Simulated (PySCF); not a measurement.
## Single-point calculation of P2H6

- system: P2H6
- method: RKS-based PBE0, P def2-TZVP, H def2-TZVP; non-relativistic Hamiltonian; density fitting (PySCF 2.14.0)

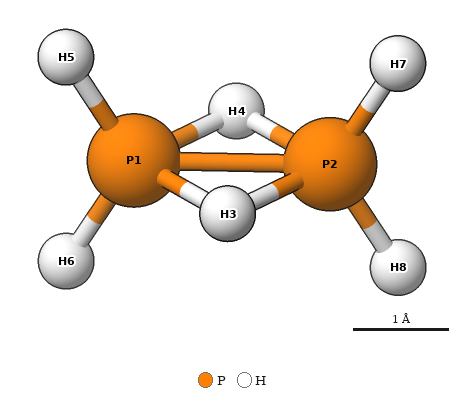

Figure 1. The structure as given in the input (ball-and-stick view, seen at a tilt; atoms are numbered from 1 in the order of the input).

**Input file**
```python
from pyscf import gto, scf, dft
mol = gto.M(atom='''
P      1.033800     0.000000     0.000000
P     -1.033800     0.000000     0.000000
H      0.000000     1.108600     0.000000
H      0.000000    -1.108600     0.000000
H      1.748800     0.000000     1.229800
H      1.748800     0.000000    -1.229800
H     -1.748800     0.000000     1.229800
H     -1.748800     0.000000    -1.229800''',
    basis={'P': 'def2-TZVP', 'H': 'def2-TZVP'},
    charge=0, spin=0)
mf = dft.RKS(mol, xc='PBE0')
mf.grids.atom_grid = (50, 194)
aux = {'P': 'def2-universal-JKFIT', 'H': 'def2-universal-JKFIT'}
mf = mf.density_fit(auxbasis=aux)
mf.conv_tol = 1e-08
mf.diis_space = 10
mf.max_cycle = 60
mf.init_guess = 'minao'
mf.verbose = 4
mf.kernel()
```

The script is an equivalent of the set-up of the self-consistent field. The run itself was carried out by a driver, which started from the orbitals of the step before it where there was one and computed the further properties.

Hardware: 4 threads of Arm Neoverse V1, 24 GiB of memory available, shared host.

Launched with:
```bash
OMP_NUM_THREADS=4 python axn.py task.json out
```

**The program's output**
```
init E= -686.282605903452
  HOMO = -0.113026699671295  LUMO = -0.0865029555049179  gap/eV = 0.72175
cycle= 1 E= -685.661920467545  delta_E= 0.621  |g|= 0.141  |ddm|= 5.62
  HOMO = -0.115988927973904  LUMO = -0.0480895218963854  gap/eV = 1.84764
cycle= 2 E= -685.666783802228  delta_E= -0.00486  |g|= 0.0751  |ddm|= 1.22
  HOMO = -0.129450342626322  LUMO = -0.0587136906441854  gap/eV = 1.92484
cycle= 3 E= -685.668374512744  delta_E= -0.00159  |g|= 0.0279  |ddm|= 0.501
  HOMO = -0.125871955812022  LUMO = -0.0546989418112974  gap/eV = 1.93672
cycle= 4 E= -685.668528325241  delta_E= -0.000154  |g|= 0.00783  |ddm|= 0.153
  HOMO = -0.126649750402409  LUMO = -0.0556087399650221  gap/eV = 1.93312
cycle= 5 E= -685.668546090219  delta_E= -1.78e-05  |g|= 0.00164  |ddm|= 0.0318
  HOMO = -0.126513316645852  LUMO = -0.055374437159279  gap/eV = 1.93579
cycle= 6 E= -685.668546950782  delta_E= -8.61e-07  |g|= 9.42e-05  |ddm|= 0.00823
  HOMO = -0.126525769795929  LUMO = -0.0553810128459438  gap/eV = 1.93595
cycle= 7 E= -685.668546962333  delta_E= -1.16e-08  |g|= 3.43e-05  |ddm|= 0.00159
  HOMO = -0.126520764507179  LUMO = -0.0553735427227375  gap/eV = 1.93601
cycle= 8 E= -685.668546963115  delta_E= -7.81e-10  |g|= 2.74e-06  |ddm|= 0.000469
  HOMO = -0.126520715077056  LUMO = -0.0553732852022611  gap/eV = 1.93602
Extra cycle  E= -685.668546963117  delta_E= -1.93e-12  |g|= 2.12e-06  |ddm|= 2.85e-05
converged SCF energy = -685.668546963117
```

**Summary**

```tsv
quantity	value
outcome	converged
SCF energy	−685.668547 hartree
wall time	9 s (CPU time 27 s)
peak memory	0.76 GiB
```
